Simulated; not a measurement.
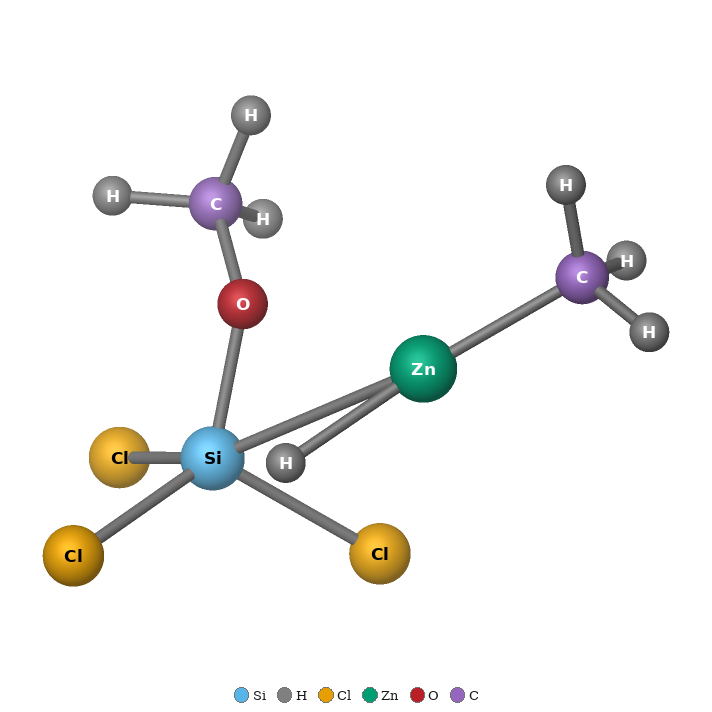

Geometry: start. Level of theory: RKS PBE0-D4/def2-SVP.

Predict the main results.

The species is C2H7Cl3OSiZn.
- dipole moment: 3.62 D

Cost: the PBE0-D4/def2-SVP run behind this (15 atoms in its input) needed 3.4 min of wall time on one NVIDIA H100 GPU, with 4 threads of AMD EPYC 7R13. The host and GPU were shared, so the time is rough. The program was a development build.
